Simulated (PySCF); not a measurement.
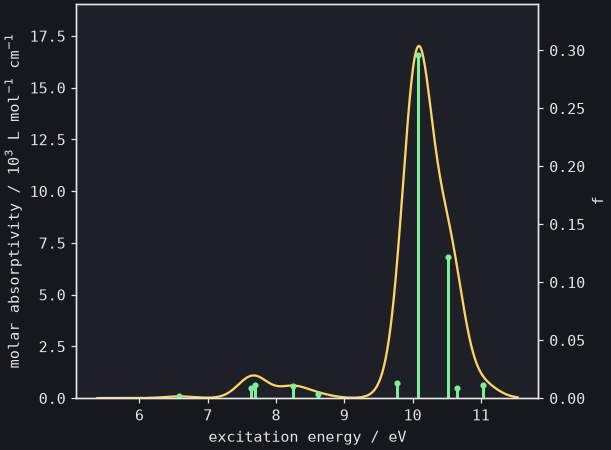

Computed absorption of CHNO, SMILES N=C=O. Vertical TDDFT excitations, CAM-B3LYP/def2-SVPD with PySCF 2.14.0, at a PBE0-D3(BJ)/def2-SVP geometry (no frequency check), gas phase. Only the first 10 singlet excitations are included; each is broadened by a Gaussian of 1/e half-width 0.30 eV. Sticks give oscillator strengths (right axis).

### Where is the maximum of the broadened curve, and how high is it?

At about 10.1 eV (123 nm), with ε near 17000 L mol⁻¹ cm⁻¹.

### Where is the lowest singlet, and is it bright?

S1 lies at 6.58 eV (188 nm) with f = 0.002, mainly HOMO → LUMO+1 (90 %); it is dark or nearly so.

### List the transitions behind the spectrum.

```
state  E (eV)  λ (nm)      f          main character
   S1    6.58     188  0.002    HOMO → LUMO+1 (90 %)
   S2    7.64     162  0.009      HOMO → LUMO (92 %)
   S3    7.69     161  0.011  HOMO−1 → LUMO+1 (56 %)
   S4    8.25     150  0.010    HOMO−1 → LUMO (91 %)
   S5    8.62     144  0.003  HOMO−1 → LUMO+2 (96 %)
   S6    9.77     127  0.013    HOMO → LUMO+3 (86 %)
   S7   10.07     123  0.296  HOMO−1 → LUMO+3 (38 %)
   S8   10.52     118  0.121    HOMO → LUMO+4 (64 %)
   S9   10.65     116  0.008    HOMO → LUMO+5 (95 %)
  S10   11.04     112  0.011  HOMO−3 → LUMO+1 (82 %)
```

Note: states above the negative HOMO energy depend on the basis; core orbitals are frozen in the response.

The TDDFT CAM-B3LYP/def2-SVPD run behind this (4 atoms in its input) took 5.5 s (wall time) on one thread of Arm Neoverse V1, with a peak memory of 0.36 GiB. The host was shared with other jobs.
